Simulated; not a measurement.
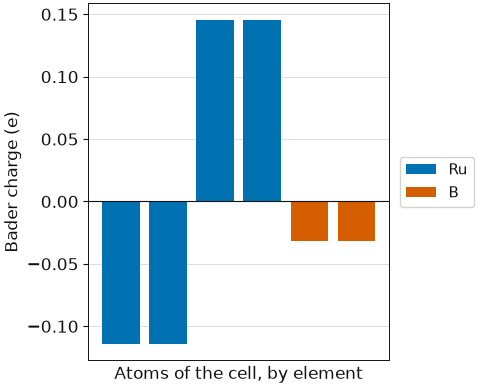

Bader charges of the atoms (positive: electrons lost).

System: BRu2, space group P6_3/mmc, 6 atoms in the cell, a structure borrowed from another compound.

DFT with HSE06, PAW plane waves, no spin polarisation, 4×4×2 k mesh, 420 eV cutoff, Fermi-Dirac smearing of 0.1 eV.

Question: Which way does charge flow, and how much?

Answer: The Bader charges are Ru from −0.11 to +0.15 e and B −0.03 e. Almost no charge moves between the elements.

Question: Are all Ru atoms alike?

Answer: The charges of the Ru atoms differ by up to 0.26 e, so they sit on unlike sites.

The structure was built from a prototype or by substitution, so it need not be a known phase. The cell is at 128 GPa in this functional.

Time and hardware: the run behind this (6 atoms in its input) took 74 s on 2 threads (processor not recorded). The program was a development build.
